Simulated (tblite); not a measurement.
**C3H9PSi (SMILES C=C(C)[SiH2]P), step by step**

We compute a series of 8 runs (GFN1-xTB) of C3H9PSi. The setting varied is the electronic temperature, accuracy. 

The calculation is run with tblite 0.8.0.

6 further runs of the same task are left out: 6 set aside as unsound or not needed.

## 1. The system as given

C3H9PSi: 14 atoms, total charge 0, spin state singlet. SMILES: `C=C(C)[SiH2]P`. The coordinates come from a GFN2-xTB relaxation. This is one conformer, not always the lowest.

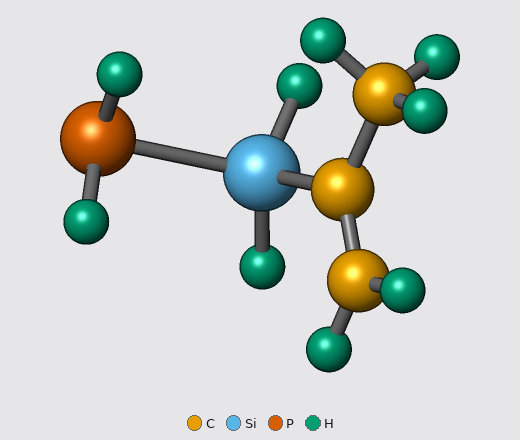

The structure, seen from a chosen angle (carbon amber, silicon blue, phosphorus orange, hydrogen teal).

## 2. The energy at GFN1-xTB (ddPCM ε = 80.2, electronic temperature 50 K) (run 1)

job.py reads:

```python
import json
import numpy as np
from tblite.interface import Calculator

symbols = ["C", "C", "C", "Si", "P", "H", "H", "H", "H", "H", "H", "H", "H", "H"]
numbers = np.array([6, 6, 6, 14, 15, 1, 1, 1, 1, 1, 1, 1, 1, 1])
positions = np.array([
    [-1.257090, -1.119770, 0.706420],
    [-0.100880, -0.638380, 0.269060],
    [1.132320, -0.669590, 1.120950],
    [0.061580, 0.177740, -1.435900],
    [-0.206550, 2.406530, -1.324010],
    [-2.147730, -1.101500, 0.100350],
    [-1.364500, -1.555530, 1.688970],
    [0.923710, -1.084690, 2.105130],
    [1.900880, -1.274420, 0.641260],
    [1.535720, 0.335520, 1.243360],
    [-0.966120, -0.335660, -2.345620],
    [1.406960, -0.058560, -1.972430],
    [0.497470, 2.569700, -0.143900],
    [-1.415760, 2.348610, -0.653630],
]) / 0.529177210903  # angstrom to bohr

xtb = Calculator("GFN1-xTB", numbers, positions, charge=0, uhf=0)
xtb.set("temperature", 50 * 3.166811563e-6)  # kB T in hartree
xtb.add("ddX-solvation", 80.2, "pcm")
result = xtb.singlepoint()

print(f"Energy: {result.get('energy') * 2625.4996:.8f} kJ/mol")
eps = np.atleast_2d(result.get("orbital-energies")) * 27.211386
occ = np.atleast_2d(result.get("orbital-occupations"))
filled = occ.sum(axis=0) if eps.shape[0] == 1 else occ[0]
homo = np.nonzero(filled > 0.5)[0].max()
print("  MO   occupation   energy/eV")
for i in range(max(0, homo - 4), min(eps.shape[1], homo + 5)):
    print(f"{i + 1:4d} {filled[i]:10.4f} {eps[0, i]:12.4f}")
mu = result.get("dipole") * 2.541746
print(f"Dipole moment: {np.linalg.norm(mu):.4f} D, components " + " ".join(f"{c:.4f}" for c in mu))
q = result.get("charges")
print("Charges:", " ".join(f"{s}{i + 1}={c:+.4f}" for i, (s, c) in enumerate(zip(symbols, q))))
out = {k: np.asarray(result.get(k)).tolist() for k in ("energy", "gradient", "charges", "dipole", "orbital-energies", "orbital-occupations")}
out.update(symbols=symbols, positions=(positions * 0.529177210903).tolist())
json.dump(out, open("results.json", "w"))
```

On the command line:

```bash
$ python job.py
```

Output:

```text
------------------------------------------------------------
  cycle        total energy    energy error   density error
------------------------------------------------------------
      1     -15.65660888506  -1.5858066E+01   4.8389862E-01
      2     -15.66074911810  -4.1402330E-03   2.8705586E-01
      3     -15.65995042817   7.9868993E-04   1.8113585E-02
      4     -15.66092660107  -9.7617291E-04   7.1846730E-03
      5     -15.66106334350  -1.3674243E-04   1.3702663E-03
      6     -15.66106407863  -7.3512880E-07   6.4714843E-04
      7     -15.66106486704  -7.8841392E-07   1.3110969E-04
      8     -15.66106489065  -2.3603278E-08   3.6471405E-05
      9     -15.66106489161  -9.5860919E-10   1.2384424E-05
------------------------------------------------------------

 total:                                   0.678 sec
Energy: -41118.11960848 kJ/mol
  MO   occupation   energy/eV
  11     2.0000     -12.7179
  12     2.0000     -12.6044
  13     2.0000     -11.9979
  14     2.0000     -11.7727
  15     2.0000     -10.7677
  16     0.0000      -7.0000
  17     0.0000      -5.3045
  18     0.0000      -5.0814
  19     0.0000      -4.3874
Dipole moment: 1.6488 D, components 0.0450 -0.2907 1.6224
Charges: C1=-0.0692 C2=-0.0716 C3=-0.0770 Si4=+0.1824 P5=-0.0786 H6=+0.0297 H7=+0.0253 H8=+0.0311 H9=+0.0389 H10=+0.0391 H11=-0.0751 H12=-0.0768 H13=+0.0515 H14=+0.0502
```

Wall time 0.83 s (1 thread of Arm Neoverse V1, shared host).

## 3. A single-point energy at GFN1-xTB (ddPCM ε = 80.2) (run 2)

calc.py reads:

```python
import json
import numpy as np
from tblite.interface import Calculator
from tblite.interface import symbols_to_numbers

geometry = """
C     -1.257090    -1.119770     0.706420
C     -0.100880    -0.638380     0.269060
C      1.132320    -0.669590     1.120950
Si     0.061580     0.177740    -1.435900
P     -0.206550     2.406530    -1.324010
H     -2.147730    -1.101500     0.100350
H     -1.364500    -1.555530     1.688970
H      0.923710    -1.084690     2.105130
H      1.900880    -1.274420     0.641260
H      1.535720     0.335520     1.243360
H     -0.966120    -0.335660    -2.345620
H      1.406960    -0.058560    -1.972430
H      0.497470     2.569700    -0.143900
H     -1.415760     2.348610    -0.653630
"""
lines = [l.split() for l in geometry.strip().splitlines()]
symbols = [l[0] for l in lines]
numbers = np.array(symbols_to_numbers(symbols))
positions = np.array([l[1:4] for l in lines], float) / 0.5291772

tb = Calculator("GFN1-xTB", numbers, positions, charge=0, uhf=0)
tb.set("temperature", 300 * 3.166811563e-6)  # kB T in hartree
tb.add("ddX-solvation", 80.2, "pcm")
wfn = tb.singlepoint()

print(f"total energy: {wfn.get('energy'):.8f} Eh")
eps = np.atleast_2d(wfn.get("orbital-energies")) * 27.211386
occ = np.atleast_2d(wfn.get("orbital-occupations"))
filled = occ.sum(axis=0) if eps.shape[0] == 1 else occ[0]
homo = np.nonzero(filled > 0.5)[0].max()
print(f"HOMO {eps[0, homo]:.4f} eV")
if homo + 1 < eps.shape[1]:
    print(f"LUMO {eps[0, homo + 1]:.4f} eV, gap {eps[0, homo + 1] - eps[0, homo]:.4f} eV")
mu = wfn.get("dipole") * 2.541746
print(f"Dipole moment: {np.linalg.norm(mu):.4f} D, components " + " ".join(f"{c:.4f}" for c in mu))
q = wfn.get("charges")
print("Charges:", " ".join(f"{s}{i + 1}={c:+.4f}" for i, (s, c) in enumerate(zip(symbols, q))))
out = {k: np.asarray(wfn.get(k)).tolist() for k in ("energy", "gradient", "charges", "dipole", "orbital-energies", "orbital-occupations")}
out.update(symbols=symbols, positions=(positions * 0.529177210903).tolist())
json.dump(out, open("results.json", "w"))
```

On the command line:

```bash
$ python calc.py
```

Output:

```text
------------------------------------------------------------
  cycle        total energy    energy error   density error
------------------------------------------------------------
      1     -15.65660888664  -1.5858066E+01   4.8389861E-01
      2     -15.66074912000  -4.1402334E-03   2.8705585E-01
      3     -15.65995043001   7.9868999E-04   1.8113586E-02
      4     -15.66092660296  -9.7617295E-04   7.1846736E-03
      5     -15.66106334541  -1.3674245E-04   1.3702664E-03
      6     -15.66106408054  -7.3512893E-07   6.4714857E-04
      7     -15.66106486896  -7.8841417E-07   1.3110973E-04
      8     -15.66106489256  -2.3603311E-08   3.6471407E-05
      9     -15.66106489352  -9.5860031E-10   1.2384427E-05
------------------------------------------------------------

 total:                                   0.677 sec
total energy: -15.66106489 Eh
HOMO -10.7677 eV
LUMO -7.0000 eV, gap 3.7678 eV
Dipole moment: 1.6488 D, components 0.0450 -0.2907 1.6224
Charges: C1=-0.0692 C2=-0.0716 C3=-0.0770 Si4=+0.1824 P5=-0.0786 H6=+0.0297 H7=+0.0253 H8=+0.0311 H9=+0.0389 H10=+0.0391 H11=-0.0751 H12=-0.0768 H13=+0.0515 H14=+0.0502
```

Wall time 0.83 s (1 thread of Arm Neoverse V1, shared host).

Runs 3 to 4 aren't shown in full; the table further down has their settings and results.

## 4. Energy and gradient at GFN1-xTB (ddPCM ε = 80.2) (run 5)

xtb_job.py reads:

```python
import json
import numpy as np
from ase import Atom, Atoms
from tblite.ase import TBLite
from ase.units import Hartree
from ase.units import Debye

mol = Atoms([
    Atom("C", (-1.257090, -1.119770, 0.706420)),
    Atom("C", (-0.100880, -0.638380, 0.269060)),
    Atom("C", (1.132320, -0.669590, 1.120950)),
    Atom("Si", (0.061580, 0.177740, -1.435900)),
    Atom("P", (-0.206550, 2.406530, -1.324010)),
    Atom("H", (-2.147730, -1.101500, 0.100350)),
    Atom("H", (-1.364500, -1.555530, 1.688970)),
    Atom("H", (0.923710, -1.084690, 2.105130)),
    Atom("H", (1.900880, -1.274420, 0.641260)),
    Atom("H", (1.535720, 0.335520, 1.243360)),
    Atom("H", (-0.966120, -0.335660, -2.345620)),
    Atom("H", (1.406960, -0.058560, -1.972430)),
    Atom("H", (0.497470, 2.569700, -0.143900)),
    Atom("H", (-1.415760, 2.348610, -0.653630)),
])
start = mol.get_positions()

mol.calc = TBLite(
    method="GFN1-xTB",
    multiplicity=1,
    accuracy=1,
    solvation=("ddX", 80.2, "pcm"),
)
print(f"Potential energy: {mol.get_potential_energy() / Hartree:.6f} Eh")
print(f"Dipole: {np.linalg.norm(mol.get_dipole_moment()) / Debye:.4f} D")
for a, q in zip(mol, mol.get_charges()):
    print(f"{a.symbol}{a.index + 1} {q:+.4f}")
print("Forces (eV/angstrom):")
for a, F in zip(mol, mol.get_forces()):
    print(f"{a.symbol:<2} {F[0]:11.6f} {F[1]:11.6f} {F[2]:11.6f}")
json.dump(dict(energy=mol.get_potential_energy(), forces=mol.get_forces().tolist(), dipole=mol.get_dipole_moment().tolist(), charges=mol.get_charges().tolist(),
               symbols=mol.get_chemical_symbols(), start=start.tolist(), final=mol.positions.tolist()), open("results.json", "w"))
```

On the command line:

```bash
$ python xtb_job.py
```

Output:

```text
------------------------------------------------------------
  cycle        total energy    energy error   density error
------------------------------------------------------------
      1     -15.65660888511  -1.5858066E+01   4.8389862E-01
      2     -15.66074911815  -4.1402330E-03   2.8705586E-01
      3     -15.65995042822   7.9868993E-04   1.8113585E-02
      4     -15.66092660113  -9.7617291E-04   7.1846730E-03
      5     -15.66106334356  -1.3674243E-04   1.3702663E-03
      6     -15.66106407869  -7.3512882E-07   6.4714843E-04
      7     -15.66106486710  -7.8841391E-07   1.3110969E-04
      8     -15.66106489071  -2.3603292E-08   3.6471405E-05
      9     -15.66106489166  -9.5859676E-10   1.2384424E-05
------------------------------------------------------------

 total:                                   0.679 sec
Potential energy: -15.661065 Eh
Dipole: 1.6488 D
C1 -0.0692
C2 -0.0716
C3 -0.0770
Si4 +0.1824
P5 -0.0786
H6 +0.0297
H7 +0.0253
H8 +0.0311
H9 +0.0389
H10 +0.0391
H11 -0.0751
H12 -0.0768
H13 +0.0515
H14 +0.0502
Forces (eV/angstrom):
C    -0.332396   -0.244693    0.355813
C     0.357158    0.172804   -0.970868
C     0.206998   -0.075803    0.336653
Si   -0.126955    0.910673   -0.003458
P     0.135621   -0.372405   -0.346902
H    -0.206456   -0.045696   -0.094363
H    -0.122670   -0.063900    0.191259
H     0.029459   -0.040793    0.143848
H     0.092256   -0.063925   -0.012909
H     0.048551    0.078212    0.030717
H     0.223022   -0.123885    0.084630
H    -0.224082   -0.180206    0.019121
H     0.184888    0.055055    0.181340
H    -0.265394   -0.005437    0.085119
```

Run time: 0.87 s. Hardware: 1 thread of Arm Neoverse V1, shared host.

Runs 6 to 7 aren't shown in full; the table further down has their settings and results.

## 5. Energy and gradient at GFN1-xTB (ddPCM ε = 80.2) (run 8)

xtb_job.py reads:

```python
# GFN1-xTB energy and gradient with ASE
import json
import numpy as np
from ase import Atoms
from tblite.ase import TBLite
from ase.units import Debye

atoms = Atoms(
    symbols=["C", "C", "C", "Si", "P", "H", "H", "H", "H", "H", "H", "H", "H", "H"],
    positions=[
        [-1.257090, -1.119770, 0.706420],
        [-0.100880, -0.638380, 0.269060],
        [1.132320, -0.669590, 1.120950],
        [0.061580, 0.177740, -1.435900],
        [-0.206550, 2.406530, -1.324010],
        [-2.147730, -1.101500, 0.100350],
        [-1.364500, -1.555530, 1.688970],
        [0.923710, -1.084690, 2.105130],
        [1.900880, -1.274420, 0.641260],
        [1.535720, 0.335520, 1.243360],
        [-0.966120, -0.335660, -2.345620],
        [1.406960, -0.058560, -1.972430],
        [0.497470, 2.569700, -0.143900],
        [-1.415760, 2.348610, -0.653630],
    ],
)
start = atoms.get_positions()

atoms.calc = TBLite(
    method="GFN1-xTB",
    charge=0,
    multiplicity=1,
    accuracy=0.01,
    solvation=("ddX", 80.2, "pcm"),
)
print(f"E: {atoms.get_potential_energy():.6f} eV")
print(f"Dipole: {np.linalg.norm(atoms.get_dipole_moment()) / Debye:.4f} D")
for a, q in zip(atoms, atoms.get_charges()):
    print(f"{a.symbol}{a.index + 1} {q:+.4f}")
print("Forces (eV/angstrom):")
for a, F in zip(atoms, atoms.get_forces()):
    print(f"{a.symbol:<2} {F[0]:11.6f} {F[1]:11.6f} {F[2]:11.6f}")
json.dump(dict(energy=atoms.get_potential_energy(), forces=atoms.get_forces().tolist(), dipole=atoms.get_dipole_moment().tolist(), charges=atoms.get_charges().tolist(),
               symbols=atoms.get_chemical_symbols(), start=start.tolist(), final=atoms.positions.tolist()), open("results.json", "w"))
```

On the command line:

```bash
$ python xtb_job.py
```

Output:

```text
------------------------------------------------------------
  cycle        total energy    energy error   density error
------------------------------------------------------------
      1     -15.65660888511  -1.5858066E+01   4.8389862E-01
      2     -15.66074911815  -4.1402330E-03   2.8705586E-01
      3     -15.65995042822   7.9868993E-04   1.8113585E-02
      4     -15.66092660113  -9.7617291E-04   7.1846730E-03
      5     -15.66106334356  -1.3674243E-04   1.3702663E-03
      6     -15.66106407869  -7.3512882E-07   6.4714843E-04
      7     -15.66106486710  -7.8841391E-07   1.3110969E-04
      8     -15.66106489071  -2.3603292E-08   3.6471405E-05
      9     -15.66106489166  -9.5859676E-10   1.2384424E-05
     10     -15.66106489198  -3.1698555E-10   2.0251457E-06
     11     -15.66106489199  -6.5583095E-12   4.9049275E-07
     12     -15.66106489199  -4.0500936E-13   1.0880963E-07
------------------------------------------------------------

 total:                                   0.849 sec
E: -426.159282 eV
Dipole: 1.6488 D
C1 -0.0692
C2 -0.0716
C3 -0.0770
Si4 +0.1824
P5 -0.0786
H6 +0.0297
H7 +0.0253
H8 +0.0311
H9 +0.0389
H10 +0.0391
H11 -0.0751
H12 -0.0768
H13 +0.0515
H14 +0.0502
Forces (eV/angstrom):
C    -0.332379   -0.244687    0.355808
C     0.357149    0.172813   -0.970859
C     0.206987   -0.075805    0.336648
Si   -0.126943    0.910623   -0.003491
P     0.135616   -0.372390   -0.346888
H    -0.206456   -0.045695   -0.094363
H    -0.122671   -0.063904    0.191262
H     0.029460   -0.040795    0.143852
H     0.092257   -0.063927   -0.012911
H     0.048551    0.078214    0.030717
H     0.223028   -0.123876    0.084640
H    -0.224092   -0.180200    0.019128
H     0.184882    0.055059    0.181337
H    -0.265388   -0.005431    0.085119
```

Run time: 1 s. Hardware: 1 thread of Arm Neoverse V1, shared host.

## 6. Overview of the runs

```tsv
run	level	electronic temperature	accuracy	energy (Eh)	dipole moment (D)	largest force (eV/Å)	wall time
1	GFN1-xTB (ddPCM ε = 80.2, electronic temperature 50 K)	50	–	-15.661065	1.65	1.049	0.83 s
2	GFN1-xTB (ddPCM ε = 80.2)	300	–	-15.661065	1.65	1.049	0.83 s
3	GFN1-xTB (ddPCM ε = 80.2, electronic temperature 1000 K)	1000	–	-15.661065	1.65	1.049	0.83 s
4	GFN1-xTB (ddPCM ε = 80.2, accuracy 3)	–	3	-15.661065	1.65	1.049	0.81 s
5	GFN1-xTB (ddPCM ε = 80.2)	–	1	-15.661065	1.65	1.049	0.87 s
6	GFN1-xTB (ddPCM ε = 80.2)	–	0.3	-15.661065	1.65	1.049	0.93 s
7	GFN1-xTB (ddPCM ε = 80.2)	–	0.1	-15.661065	1.65	1.049	0.99 s
8	GFN1-xTB (ddPCM ε = 80.2)	–	0.01	-15.661065	1.65	1.049	1 s
```

Convergence of the total energy of singlet C3H9PSi with the accuracy, against the last point:

```tsv
accuracy	from the last (mEh)	wall time
3	+0.000	0.81 s
1	+0.000	0.87 s
0.3	+0.000	0.93 s
0.1	+0.000	0.99 s
0.01	+0.000	1 s
```

Convergence of the dipole moment of singlet C3H9PSi with the accuracy, against the last point:

```tsv
accuracy	from the last (D)	wall time
3	-0.0002	0.81 s
1	+0.0000	0.87 s
0.3	-0.0000	0.93 s
0.1	-0.0000	0.99 s
0.01	+0.0000	1 s
```

## 7. Summary of results

```
                                 quantity         value
            run 8, GFN1-xTB: total energy  -15.66106 Eh
           run 8, GFN1-xTB: dipole moment        1.65 D
run 8, GFN1-xTB: largest force on an atom    1.049 eV/Å
```

In words: The total energy agrees within 0.001 eV over the runs. All runs together took 7.1 s, the longest 1 s.
